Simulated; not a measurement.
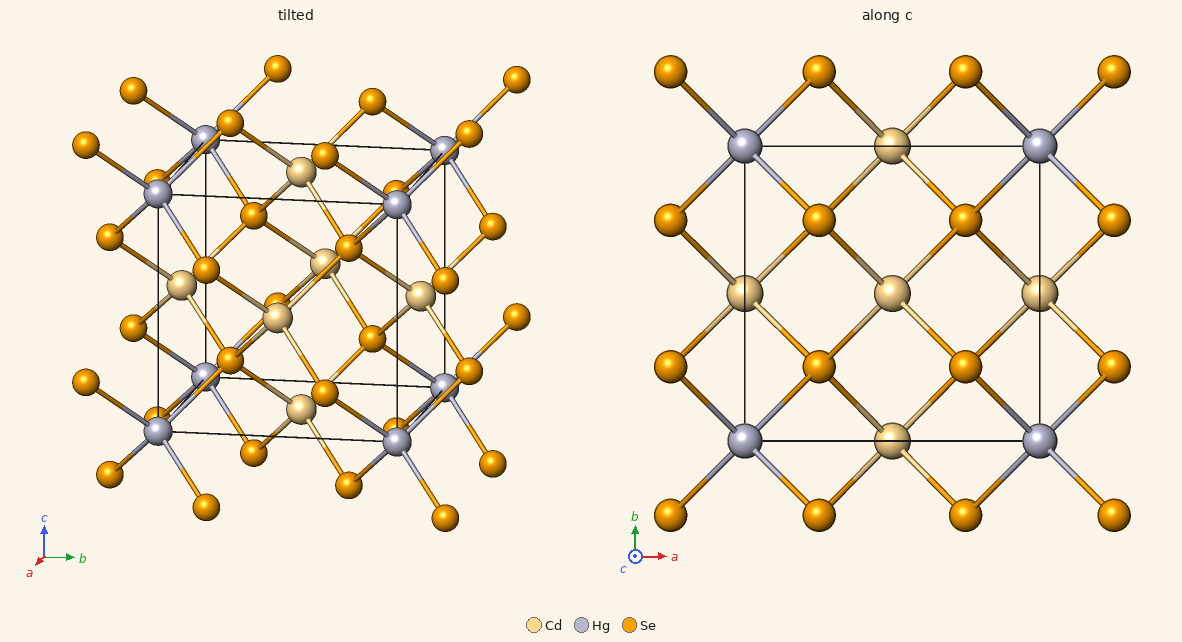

This ball-and-stick model is shown slightly off an axis and along the c axis. The conventional unit cell is outlined; an atom on or near a face, edge or corner is repeated at each equivalent position. Some neighbours outside the box are added. Cell: a = 6.21 Å, b = 6.21 Å, c = 6.21 Å, α = 90.00°, β = 90.00°, γ = 90.00°.

The structure comes from a structure type filled with these elements by a generator (whether the compound takes this form wasn't checked). Earlier steps of the study, as a rule a relaxation of our own, may have changed the cell and positions, so they can lie some per cent off the listed ones. It was run through an electronic-structure code as a DFT input.

**What can be read from this drawing?**

The formula is Cd$_{3}$HgSe$_{4}$. The space group is P-43m (No. 215); the lattice is primitive cubic. The cell has 8 atoms, namely 3 Cd, 1 Hg, 4 Se. Cd is coordinated by four Se in a tetrahedral arrangement at about 2.7 Å. Each Hg atom is coordinated by four Se in a tetrahedral arrangement at about 2.7 Å. Each Se has three Cd and one Hg in a tetrahedral arrangement (about 2.7 Å to Cd, 2.7 Å to Hg). The bonds build a three-dimensional framework.

All computed values are from DFT PBE, scalar-relativistic, plane waves, PAW. Settings: a 420 eV plane-wave basis, the zone sampled with 6×6×6 points, Gaussian smearing of 0.01 eV, no spin polarisation.

**What does the calculation say: metal or gapped?**

A semiconductor at this level, with a gap of 0.10 eV, direct.

**What are the atomic charges by Bader's partition?**

Cd +0.72 e; Hg +0.38 e; Se -0.64 e.

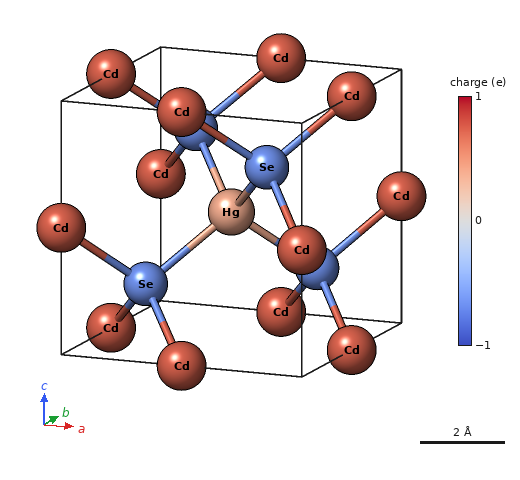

The atoms coloured by those charges. The run's cell of 8 atoms is drawn, so axes and origin can differ from the first picture.

**Is the structure in equilibrium?**

Yes. All forces vanish to within 0.01 eV/Å. The pressure is 0.0 GPa, close to zero.

Run time: the PBE single point behind this (8 atoms in its input) took 4.4 min on one thread of Arm Neoverse V2, with a peak memory of 1.2 GiB. Command: `dft run input.yaml --threads 1 --pin off --max-ram 2560MiB --backend cpu --events-out ev --progress --plain --runs-dir out`. The host was shared, and the program was a development build.
